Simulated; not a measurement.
## How the smearing shapes the phonons of Al-Pd-Al stack of (100) layers

Does Al-Pd-Al stack of (100) layers have a Kohn anomaly or a soft branch that a wide smearing hides? The first relaxation steps of the session are not shown, so no cell shown is the starting entry, unless a step says so.

Calculated with an electronic-structure code; DFT PBEsol, scalar-relativistic, plane waves, PAW; PAW set soft_1.

**1. The cell after earlier relaxation steps**

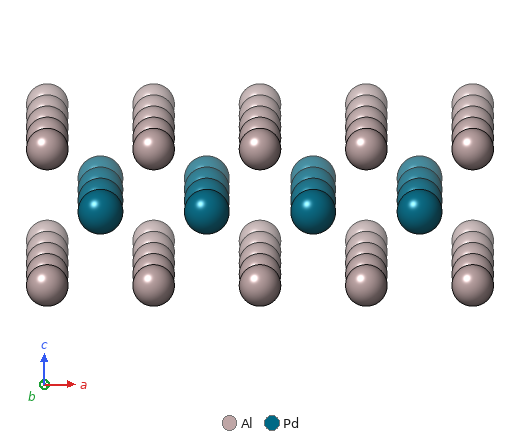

The starting structure, seen nearly edge on (aluminium light grey, palladium blue). 4×4×1 cells are drawn. Some periodic images of atoms are drawn too.

The cell holds 3 atoms: 2 Al and 1 Pd. Cell: a = 2.781 Å, b = 2.781 Å, c = 31.580 Å, α = 90.0°, β = 90.0°, γ = 90.0°. Vacuum lies along c.

**2. Tight relaxation**

Residual forces and stress shift phonon frequencies, so the cell is relaxed again, with tight thresholds and the mesh and smearing of this input. Earlier relaxation steps are not shown.

File input.yaml:

```yaml
crystal:
  lattice:
    - [2.7811818465, 0.0, 0.0]
    - [0.0, 2.7811818465, 0.0]
    - [0.0, 0.0, 31.5799999848]
  atoms:
    - { symbol: Al, position: [0.0, 0.0, 0.1789762757] }
    - { symbol: Pd, position: [0.5, 0.5, 0.2357504751] }
    - { symbol: Al, position: [0.0, 0.0, 0.2925246745] }
  periodic: [true, true, false]
kpoints:
  mp_grid: { grid: [9, 9, 1] }
hamiltonian:
  xc: pbesol
  pseudopotentials: { kind: paw, paw: { folder: soft_1 }, xc_functional: pbe }
scf:
  occupations: { method: methfessel_paxton, width: 0.2 }
output:
  forces: true
  stress: true
  eigenvalues: true
relax:
  adjacent_minimum: "off"
  f_tol: 0.001
  max_steps: 60
  cell: { stress_2d_tol: 0.002 }
```

Launch:

```sh
dft run input.yaml --threads 4 --pin off --max-ram 12288MiB --backend cpu --events-out ev --progress --plain --runs-dir out
```

Numbers of over 12 decimals in the logs are rounded to 6 here.

What it wrote:

```text
[the first part of the log is left out]
  E_vpaw       = -433.864691  (= ΣTr[D̂ρ^β])
  E_aug_tail   = 0.000210  (compensation charges beyond the density's cutoff)
  E_ewald      = 19068.157959
  E_core_change = 0.340803  (= ΣΔE_core)
  E_smearing   = 0.002960  (= −TS)
  E_closure    = 0.000000  (closes the sum)
  Σ components = -7955.911876   (vs F -7955.911876, Δ=0.00e0)
--- Forces (eV/Å), atoms counted from 1 ---
  atom   1  Al     0.00000000     0.00000000    -0.00003569
  atom   2  Pd     0.00000000     0.00000000     0.00000000
  atom   3  Al    -0.00000000     0.00000000     0.00003569
  max |Σ_I F_I| component: 0.00e0 eV/Å
--- 2D stress c σ (N/m, compression-positive) ---
        0.000511      -0.000000      -0.000000
       -0.000000       0.000511       0.000000
       -0.000000       0.000000       0.000000
  P = ½ c Tr σ = 0.0005 N/m
--- Band table (eV; the first three rows and the last of 15) ---
  k-point 0: bands = ["-89.5080", "-55.3014", "-55.2032", "-55.2032", "-14.0992", "-11.6882", "-9.8755", "-9.6268", "-7.6089", "-7.6089", "-6.7440", "-6.0357", "-4.4034", "-0.5481 (-0.5508°)", "-0.1745", "0.5640"]
  k-point 1: bands = ["-89.5068", "-55.2998", "-55.2194", "-55.2018", "-13.8568", "-11.5645", "-9.7268", "-9.5029", "-7.7758", "-7.5790", "-6.9109", "-5.9234", "-4.0934", "-0.3485 (-0.3509°)", "0.0513", "0.6557"]
  k-point 2: bands = ["-89.5039", "-55.2958", "-55.2603", "-55.1984", "-13.1545", "-11.2575", "-9.4643", "-9.0689", "-8.0134", "-7.5021", "-7.2998", "-5.5905", "-3.4206", "-1.8896", "-0.2205", "0.2447"]
  k-point 14: bands = ["-89.4891", "-55.3226", "-55.3224", "-55.2756", "-10.9956", "-9.6872", "-9.5666", "-7.8899", "-6.3682", "-6.1041", "-4.9858", "-3.5724", "-2.1627", "-1.8248", "-1.7825", "-0.5217"]
  ° read free of the cell's end (the report's vacuum.weakly_bound_levels)
--- Relaxed structure (9 steps of the walk, 9 accepted, 2 SCFs on fresh bases) ---
  F+E_penalty+E_count = -7955.91187602 eV   max|allowed force component| = 3.569e-5 eV/Å   (the final SCF, on the basis selected at the relaxed cell)
  cell:  # Å, volume = 263.0806 Å³
    - [2.886279, 0, 0]
    - [0, 2.886279, 0]
    - [0, 0, 31.5799999848]
  atoms:
    - { symbol: Al, position: [0, 0, 0.183715] }
    - { symbol: Pd, position: [0.500000, 0.500000, 0.235750] }
    - { symbol: Al, position: [0, 0, 0.287786] }
```

Run time: 18 s. Hardware: 4 threads of Arm Neoverse V1, shared host; peak memory 0.53 GiB.

Relaxation path:

```csv
step,energy less that of the first step (eV),largest force component (eV/Å),volume (Å³)
1,0.0000,0.0676,244.27
2,-0.0060,0.0722,246.88
3,-0.0138,0.4751,264.56
4,-0.0255,0.1947,256.51
5,-0.0378,0.0751,267.76
6,-0.0435,0.0213,262.64
7,-0.0436,0.0045,263.10
8,-0.0436,0.0003,263.01
9,-0.0445,0.0001,263.01
10,-0.0445,0.0000,263.08
11,-0.0445,0.0000,263.08
```

The log counts 2 steps on a newly chosen plane-wave basis, not all of them marked here; energy and pressure can jump at such steps.

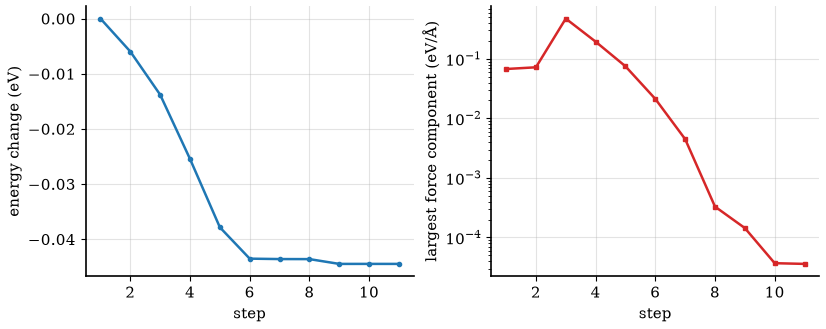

Energy and largest force along the relaxation.

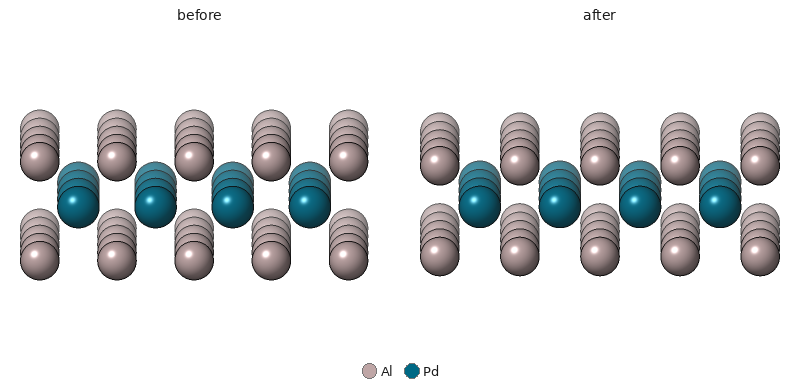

Before and after, at one scale.

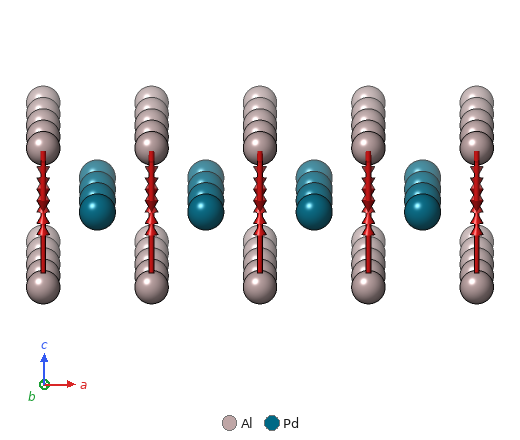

Displacements in the relaxation, exaggerated, measured against the changing cell; the longest in the cell stands for 0.15 Å. 4×4×1 cells are drawn. Some periodic images of atoms are drawn too.

```
cell as run  before  after  change
      a (Å)   2.781  2.886  +3.8 %
      b (Å)   2.781  2.886  +3.8 %
```

The atoms that moved most (Å, along periodic axes as changes of fractional coordinates times the final cell, across vacuum about the mean position):

```
atom     dx     dy      dz  length
 Al1  0.000  0.000   0.150   0.150
 Al3  0.000  0.000  -0.150   0.150
```

The relaxed structure:

```xyz
3
Lattice="2.8863 0.0000 0.0000 0.0000 2.8863 0.0000 0.0000 0.0000 31.5800" Properties=species:S:1:pos:R:3
Al    0.0000    0.0000    5.8017
Pd    1.4431    1.4431    7.4450
Al    0.0000    0.0000    9.0883
```

This step gave:

| Property | Result |
| --- | --- |
| metallic on mesh | yes |
| gap on the k-mesh | 0 eV |

The relaxation ends with a largest force component of 3.6e-5 eV/Å.

**3. Phonons along a line: Fermi–Dirac smearing of 0.1 eV**

The smearing blurs the Fermi surface that screens the phonons; a Fermi–Dirac width is an electronic temperature.

File input.yaml:

```yaml
crystal:
  lattice:
    - [2.8862793373, 0.0, 0.0]
    - [0.0, 2.8862793373, 0.0]
    - [0.0, 0.0, 31.5799999848]
  atoms:
    - { symbol: Al, position: [0.0, 0.0, 0.1837152081] }
    - { symbol: Pd, position: [0.5, 0.5, 0.2357504751] }
    - { symbol: Al, position: [0.0, 0.0, 0.2877857421] }
  periodic: [true, true, false]
kpoints:
  mp_grid: { grid: [16, 16, 1] }
hamiltonian:
  xc: pbesol
  pseudopotentials: { kind: paw, paw: { folder: soft_1 }, xc_functional: pbe }
scf:
  occupations: { method: fermi_dirac, width: 0.1 }
output:
  eigenvalues: true
phonons:
  method: dfpt
  qpoints:
    - [0, 0, 0]
    - [0.0, 0.0625, 0.0]
    - [0.0, 0.1875, 0.0]
    - [0.0, 0.3125, 0.0]
    - [0.0, 0.4375, 0.0]
```

What it wrote:

```text
Warning: crystal.symmetry: narrowed to the stabiliser of the run's FFT grids — unitary ops 16 → 8. A phonons.method: dfpt run fills in the rows of the dynamical matrix that it does not solve by its symmetry operations, which is exact only for operations that map its FFT grids onto themselves: filled in by any other, the frequencies could depend on the order in which like atoms are typed, or, by more than the grids' own error, on where the crystal sits among the grids' points. Excluded: 8 operations. The run can therefore solve more perturbations, solve them on more k-points, or both, and cost more. [rest of the remark cut]
[...]
Crystal: 3 atoms, lattice volume = 263.081 Å³
Basis set: ecut = 420 eV, 5117 PW (Γ), exchange–correlation on 40×40×432 points (8 copies of the dense FFT grid, shifted against one another)
Bands: 16, of which v1, the nominal top of the filled ones, is band 12 counted from 1 (11 counted from 0)
Symmetry: 16 space group operations
k-points: 45 of 256 (irreducible under 8 space group operations)
[...]
SCF iter   1: F=—  HF=-7959.003145 eV  |F-HF|=—  |Δ(HF+E_count)|=         —  Δρ=7.84e-2  dr2=2.53e1  ethr=3.10e-3  ⟨swp⟩=14.7  Hψ=7259  notcnv=0
[...]
SCF iter  12: F=-7955.912285 eV  HF=-7955.912285 eV  |F-HF|=2.91e-11  |Δ(HF+E_count)|=  3.41e-10  Δρ=2.87e-8  dr2=2.58e-12  ethr=1.00e-12  ⟨swp⟩=13.2  Hψ=5620  notcnv=0
SCF 1 converged in 12 iterations: F = -7955.912285 eV  dr2 = 2.58e-12
[...]
NSCF: frozen V_eff on 45 k-points
[...]
DFPT response loops at q = (0, 0, 0) (fractional): preconditioner auto → none (partly filled bands, converged f_vac=0.744); β = 0.50; Broyden in place of MSR1
[...]
SCF converged after 12 iterations
Free energy (F): -7955.912285 eV
[...]
Internal energy: -7955.852557 eV  (E = F + TS)
E sigma→0 (E₀):  -7955.882421 eV
Entropy (-TS):   -0.059728 eV (-19.909 meV/atom)
Fermi energy:    -4.394278 eV
[...]
--- Band table (eV; the first three rows and the last of 45) ---
  k-point 0: bands = [... 8 lower, -7.7002, -7.7002, -6.8356, -6.0925, -4.4462, -0.5648 (-0.5673°), -0.1844, 0.5565]
  k-point 1: bands = [... 8 lower, -7.7584, -7.6905, -6.8907, -6.0567, -4.3431, -0.5014 (-0.5038°), -0.1124, 0.6228]
  k-point 2: bands = [... 8 lower, -7.8984, -7.6628, -7.0426, -5.9500, -4.0632, -0.3142 (-0.3163°), 0.0998, 0.2754]
  k-point 44: bands = [... 8 lower, -5.8552, -5.6628, -5.6628, -2.8849, -1.9950, -1.9156, -1.9156, -1.5082]
  ° read free of the cell's end (the report's vacuum.weakly_bound_levels)
--- Phonons (Γ-DFPT): 6 representative perturbations + reference (Σ response iterations 25) ---
  ASR residual: 2.985e-4 → 0.000e0 eV/Å²; symmetrization residual: 2.549e-6 eV/Å²
  The last average, over the group as it would stand without the narrowing to the FFT grids, took up to 2.687e-6 eV/Å² of the zone centre's force constants
  ASR residual per site (eV/Å²): 2.49e-5 2.98e-4 2.95e-5
  Γ frequencies (cm⁻¹): 0.00 0.00 0.00 159.11 163.37 163.37 175.98 175.98 227.93
  non-analytic LO–TO correction: not included (Born effective charges unavailable; polar crystals: no LO–TO splitting at Γ)
--- Phonons (arbitrary-q DFPT): 5 explicit q-points ---
  q = [0, 0, 0] (of the zone-centre solve; hermiticity 1.25e-6, symmetrization 8.70e-12, taken by the last average 6.59e-7): -0.00 0.00 0.00 159.11 163.37 163.37 175.98 175.98 227.93
  q = [0, 0.0625, 0] (9 solved perturbations on 144 of 256 k-point pairs; hermiticity 9.07e-7, symmetrization 2.44e-9, taken by the last average 9.68e-7): -6.12 10.43 21.33 150.92 162.45 175.06 175.93 179.67 226.67
[...]
sum rule: each row above includes the acoustic sum rule's correction from the zone centre's row sums; it moved no ω² by more than (0.87 cm⁻¹)²
```

Run time: 9.6 min. Hardware: 4 threads; peak memory 1.6 GiB.

Each wavevector solved by linear response. The frequency by |q| along the line; 7 of 9 lines:

```
|q| along the line (Å⁻¹)  mode 1 (cm⁻¹)  mode 2 (cm⁻¹)  mode 3 (cm⁻¹)  mode 4 (cm⁻¹)  mode 5 (cm⁻¹)  mode 6 (cm⁻¹)  mode 7 (cm⁻¹)
                   0.000              0              0              0            159            163            163            176
                   0.136          -6.12           10.4           21.3            151            162            175            176
                   0.408          -45.1           29.8           59.1            143            156            169            199
                   0.680          -88.3           82.2           82.7            149            150            163            216
                   0.952           -116           82.5            108            145            152            161            225
```

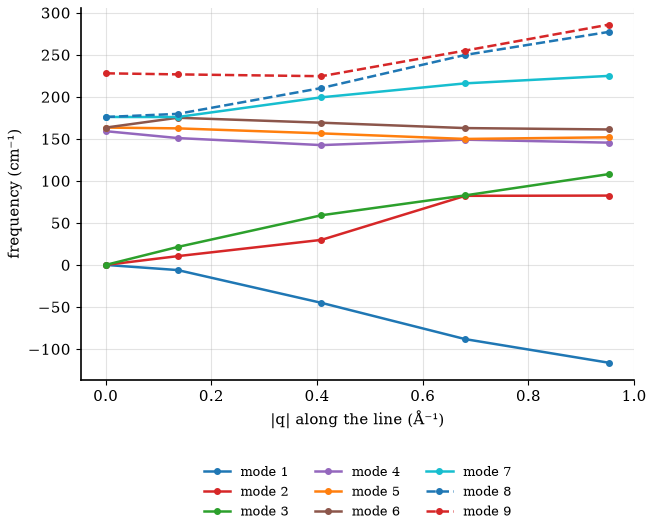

Frequency, plotted against |q| along the line.

**4. Wavevectors along a line: Fermi–Dirac smearing of 0.25 eV**

The smearing blurs the Fermi surface that screens the phonons; a Fermi–Dirac width is an electronic temperature.

input.yaml, as its differences from that of step 3:

```diff
@@ -16,3 +16,3 @@
 scf:
-  occupations: { method: fermi_dirac, width: 0.1 }
+  occupations: { method: fermi_dirac, width: 0.25 }
 output:
```

Wider smearing eases the sum over k-points of a metal but moves the result away from its zero-temperature value.

What it wrote:

```text
[...]
band count auto-derived: 19 (N_el = 24.0; filled up to band 12; 16 by the electrons, moments and atoms)
[...]
Crystal: 3 atoms, lattice volume = 263.081 Å³
Basis set: ecut = 420 eV, 5117 PW (Γ), exchange–correlation on 40×40×432 points (8 copies of the dense FFT grid, shifted against one another)
Bands: 19, of which v1, the nominal top of the filled ones, is band 12 counted from 1 (11 counted from 0)
Symmetry: 16 space group operations
k-points: 45 of 256 (irreducible under 8 space group operations)
[...]
SCF iter   1: F=—  HF=-7959.175363 eV  |F-HF|=—  |Δ(HF+E_count)|=         —  Δρ=7.65e-2  dr2=2.38e1  ethr=3.10e-3  ⟨swp⟩=13.6  Hψ=8187  notcnv=0
[...]
SCF iter  11: F=-7956.068387 eV  HF=-7956.068387 eV  |F-HF|=8.73e-11  |Δ(HF+E_count)|=  8.18e-10  Δρ=2.89e-8  dr2=3.59e-12  ethr=1.00e-12  ⟨swp⟩=16.9  Hψ=7560  notcnv=0
SCF 1 converged in 11 iterations: F = -7956.068387 eV  dr2 = 3.59e-12
[...]
WARN: eigensolver did not converge (k=8): 1 band(s) unlocked after 3 eigensolves, warm-restarted (20 sweeps on the last) at ethr=1.20e-12 eV (storage-precision floor; scheduled 1.00e-12 eV) (lowest unlocked band 18, counted from 0; max residual 4.60e-6 eV among the unlocked bands, 4.60e-6 eV over every band; other slots of this pass that fall short are told together in one closing line; warning suppressed until the next SCF loop or pass starts)
WARN: eigensolver did not converge in 2 slots of this pass, the one above among them; of largest residual over every band (k=23): 1 band(s) unlocked (lowest unlocked band 18, counted from 0; max residual 4.39e-5 eV among the unlocked bands, 4.39e-5 eV over every band); of lowest unlocked band (k=8): band 18
[...]
SCF converged after 11 iterations
Free energy (F): -7956.068387 eV
[...]
Internal energy: -7955.702717 eV  (E = F + TS)
E sigma→0 (E₀):  -7955.885552 eV
Entropy (-TS):   -0.365670 eV (-121.890 meV/atom)
Fermi energy:    -4.463365 eV
[...]
--- Band table (eV; the first three rows and the last of 45) ---
  k-point 0: bands = [... 8 lower, -7.8185, -7.8185, -6.9605, -6.1661, -4.5003, -0.5940 (-0.5963°), -0.2050 (-0.2235°), 0.5430, ... 3 higher]
  k-point 1: bands = [... 8 lower, -7.8751, -7.8089, -7.0152, -6.1301, -4.3978, -0.5308 (-0.5330°), -0.1329 (-0.1516°), 0.6091, ... 3 higher]
  k-point 2: bands = [... 8 lower, -8.0110, -7.7814, -7.1664, -6.0227, -4.1192, -0.3446 (-0.3465°), 0.0792 (0.0604°), 0.2001 (0.1991°), ... 3 higher]
  k-point 44: bands = [... 8 lower, -5.9885, -5.7400, -5.7400, -2.9452, -2.0607, -1.9878, -1.9878, -1.5804, ... 3 higher]
  ° read free of the cell's end (the report's vacuum.weakly_bound_levels)
[...]
ASR residual: 2.472e-4 → 0.000e0 eV/Å²; symmetrization residual: 1.029e-6 eV/Å²
[...]
ASR residual per site (eV/Å²): 3.47e-5 2.47e-4 3.03e-5
  Γ frequencies (cm⁻¹): 0.00 0.00 0.00 164.45 164.45 169.16 177.73 177.73 226.06
[...]
--- Phonons (arbitrary-q DFPT): 5 explicit q-points ---
[...]
```

Run time: 9.9 min. Hardware: 4 threads; peak memory 1.8 GiB; 39 min of CPU time.

Each wavevector solved by linear response. Table of frequency by |q| along the line; 7 of 9 lines:

```
|q| along the line (Å⁻¹)  mode 1 (cm⁻¹)  mode 2 (cm⁻¹)  mode 3 (cm⁻¹)  mode 4 (cm⁻¹)  mode 5 (cm⁻¹)  mode 6 (cm⁻¹)  mode 7 (cm⁻¹)
                   0.000              0              0              0            164            164            169            178
                   0.136          -5.31           10.7           21.3            159            164            177            179
                   0.408          -38.0           38.3           59.4            152            158            171            201
                   0.680          -79.8           82.6           83.8            152            156            164            216
                   0.952           -105           89.9            107            148            160            162            226
```

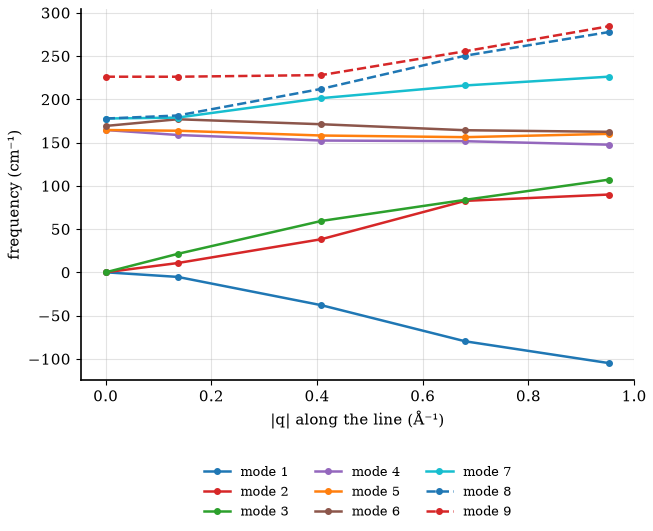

Frequency, plotted against |q| along the line.

Against step 3 (now smearing width 0.25 eV), the free energy moves by -52.0 meV an atom.

**5. Wavevectors along a line: Fermi–Dirac smearing of 0.04 eV**

The smearing blurs the Fermi surface that screens the phonons; a Fermi–Dirac width is an electronic temperature.

input.yaml, as its differences from that of step 4:

```diff
@@ -16,3 +16,3 @@
 scf:
-  occupations: { method: fermi_dirac, width: 0.25 }
+  occupations: { method: fermi_dirac, width: 0.04 }
 output:
```

Narrower smearing comes nearer the zero-temperature value but asks more of the mesh.

What it wrote:

```text
[...]
Crystal: 3 atoms, lattice volume = 263.081 Å³
Basis set: ecut = 420 eV, 5117 PW (Γ), exchange–correlation on 40×40×432 points (8 copies of the dense FFT grid, shifted against one another)
Bands: 16, of which v1, the nominal top of the filled ones, is band 12 counted from 1 (11 counted from 0)
Symmetry: 16 space group operations
k-points: 45 of 256 (irreducible under 8 space group operations)
[...]
SCF iter   1: F=—  HF=-7958.979768 eV  |F-HF|=—  |Δ(HF+E_count)|=         —  Δρ=7.89e-2  dr2=2.57e1  ethr=3.10e-3  ⟨swp⟩=16.2  Hψ=7588  notcnv=0
[...]
SCF iter  15: F=-7955.886823 eV  HF=-7955.886823 eV  |F-HF|=2.91e-11  |Δ(HF+E_count)|=  2.69e-10  Δρ=3.81e-8  dr2=2.82e-12  ethr=1.00e-12  ⟨swp⟩=10.7  Hψ=6115  notcnv=0
SCF 1 converged in 15 iterations: F = -7955.886823 eV  dr2 = 2.82e-12
[...]
SCF converged after 15 iterations
Free energy (F): -7955.886823 eV
[...]
Internal energy: -7955.876618 eV  (E = F + TS)
E sigma→0 (E₀):  -7955.881721 eV
Entropy (-TS):   -0.010206 eV (-3.402 meV/atom)
Fermi energy:    -4.352658 eV
[...]
--- Band table (eV; the first three rows and the last of 45) ---
  k-point 0: bands = [... 8 lower, -7.6545, -7.6545, -6.7915, -6.0612, -4.4215, -0.5538 (-0.5564°), -0.1772, 0.5614]
  k-point 1: bands = [... 8 lower, -7.7132, -7.6448, -6.8466, -6.0254, -4.3181, -0.4904 (-0.4929°), -0.1052, 0.6277]
  k-point 2: bands = [... 8 lower, -7.8544, -7.6171, -6.9987, -5.9189, -4.0379, -0.3027 (-0.3049°), 0.1070, 0.3101]
  k-point 44: bands = [... 8 lower, -5.8092, -5.6275, -5.6275, -2.8550, -1.9649, -1.8816, -1.8816, -1.4728]
  ° read free of the cell's end (the report's vacuum.weakly_bound_levels)
[...]
ASR residual: 1.852e-4 → 0.000e0 eV/Å²; symmetrization residual: 2.248e-6 eV/Å²
[...]
ASR residual per site (eV/Å²): 2.25e-5 1.85e-4 2.25e-5
  Γ frequencies (cm⁻¹): 0.00 0.00 0.00 155.79 162.97 162.97 174.96 174.96 226.98
[...]
--- Phonons (arbitrary-q DFPT): 5 explicit q-points ---
[...]
```

Wall time 9.3 min (4 threads); peak memory 1.6 GiB; 36 min of CPU time.

Each wavevector solved by linear response. Table of frequency by |q| along the line; 7 of 9 lines:

```
|q| along the line (Å⁻¹)  mode 1 (cm⁻¹)  mode 2 (cm⁻¹)  mode 3 (cm⁻¹)  mode 4 (cm⁻¹)  mode 5 (cm⁻¹)  mode 6 (cm⁻¹)  mode 7 (cm⁻¹)
                   0.000              0              0              0            156            163            163            175
                   0.136           -6.4           9.66           21.3            148            162            174            176
                   0.408          -48.1           35.8           58.6            139            155            168            200
                   0.680          -91.6           80.8           82.3            147            149            162            216
                   0.952           -122           78.4            109            144            148            160            225
```

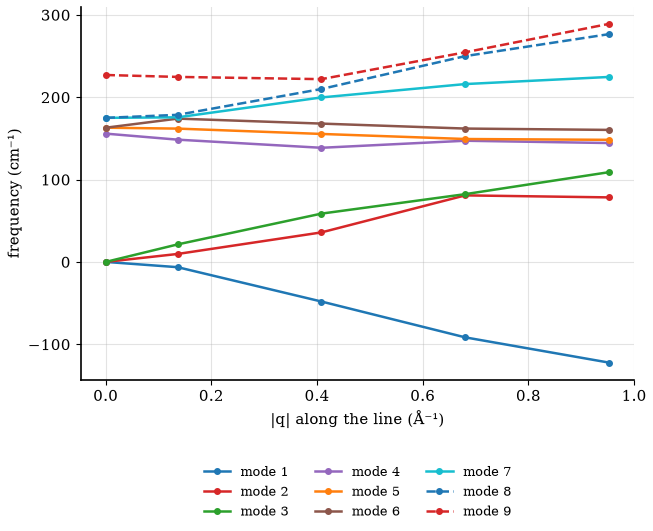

Frequency against |q| along the line.

Against step 3 (now smearing width 0.04 eV), the free energy moves by +8.5 meV an atom.

(Part 1 of 2 ends here.)

[Logs are printed without paths, hosts, clocks, repeated set-up lines and the standing remarks that a program may print on its own settings, such as how far it seeks lower states.]

[Hosts, paths, dates, database ids (printed as entryN), source tags and the programs' standing remarks are cut or masked in the printed files.]
